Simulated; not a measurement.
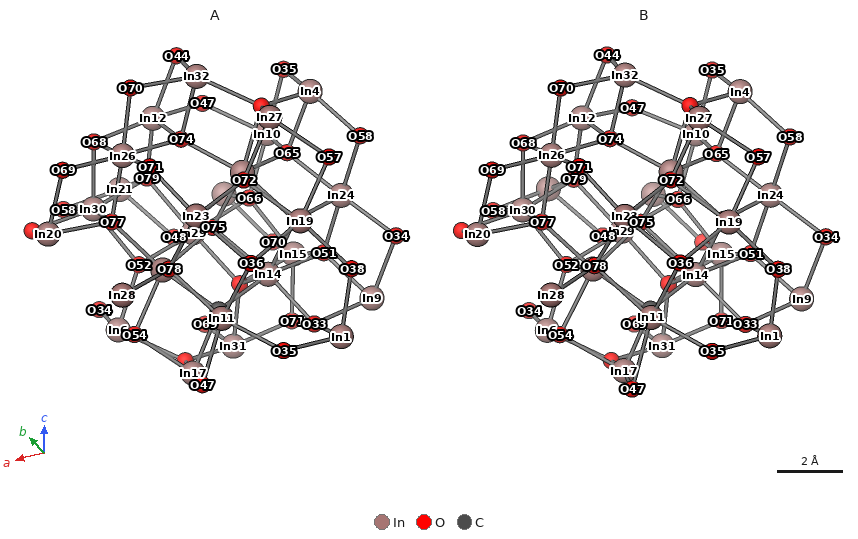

Two geometries of a defect cell of composition In32O47C (cell charge −2), drawn at one scale. One is the start of a relaxation, the other its converged end. The picture is a ball-and-stick view of the atoms within 5.8 Å of the atom that moves most (axes of the cell of the calculation (origin shifted)), seen from a free direction.

All numbers below come from an electronic-structure code, DFT, PBEsol, PAW, plane waves. (plane-wave cutoff 420 eV; k-point mesh 1 × 1 × 1; mesh shifted by (0.25, 0.25, 0.25); no spin polarisation; atoms relaxed in a fixed cell; force threshold 0.03 eV/Å; at most 80 steps)

Which of the two is the end point?

Structure B is the relaxed one. An O atom moves most: 0.19 Å roughly along +c. By element the largest moves are O 0.19 Å, In 0.10 Å, C 0.10 Å. The cell stays as it was. Some distances before and after: C–In 2.239 → 2.098 Å, In–O 2.218 → 2.347 Å, In–O 2.251 → 2.377 Å, In–O 2.279 → 2.165 Å. Bond angles that change, for instance: In–O–In 100.9° → 92.3°, In–O–In 98.6° → 90.3°, In–O–In 99.0° → 90.8°. After 4 geometry steps the energy has fallen by 1.546 eV per cell of the calculation. The largest force component goes from 2 to 0.011 eV/Å. The run took 4.4 s on 1 × NVIDIA GB200 with 8 threads of Arm Neoverse-V2, peak memory 1.9 GiB.

Limits of the set-up: the cell is charged, on a uniform background, and energies carry no finite-size correction.
